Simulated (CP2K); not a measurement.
# Difluoromethane: C 1s absorption

The C K edge of one free molecule of difluoromethane (CH₂F₂), computed by linear-response time-dependent DFT in CP2K (PBE with 45 % exact exchange, aug-cc-pVTZ basis) at a relaxed geometry; the core level is corrected by the GW2X method. Each line is drawn as a Gaussian of 0.6 eV full width. The dashed line marks the ionisation threshold.

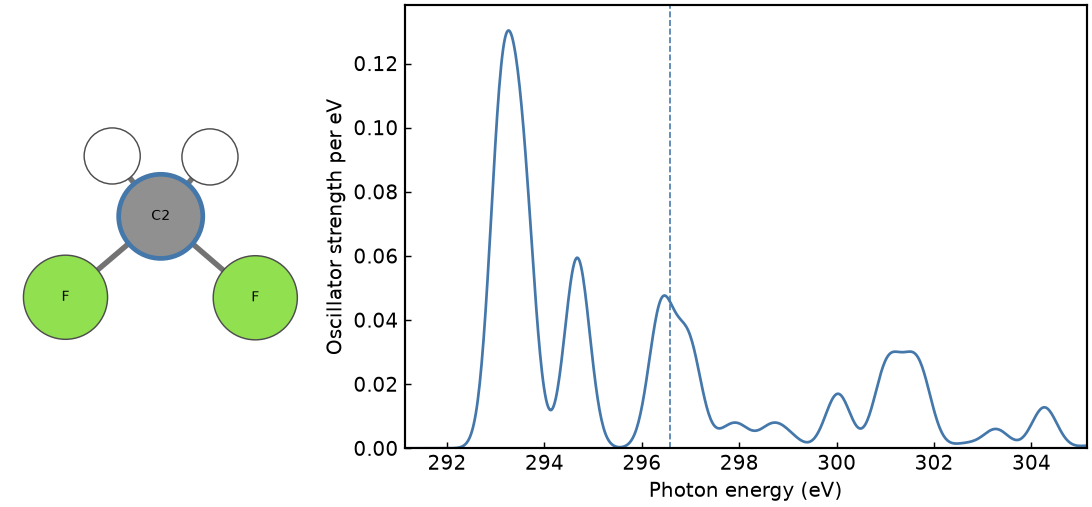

The first maximum lies at 293.3 eV, 3.3 eV below the threshold at 296.6 eV. C 1s lines computed in this way lie anywhere from about right to 2.5 eV too high, depending on the molecule; vibrations are left out. Lines above the threshold stand for a continuum and depend on the basis set.

The run (CP2K, core-level spectrum, PBEh(45%), all-electron, CH2F2, 5 atoms, basis aug-cc-pVTZ) took 21 s on 2 threads of Arm Neoverse V1, shared host.
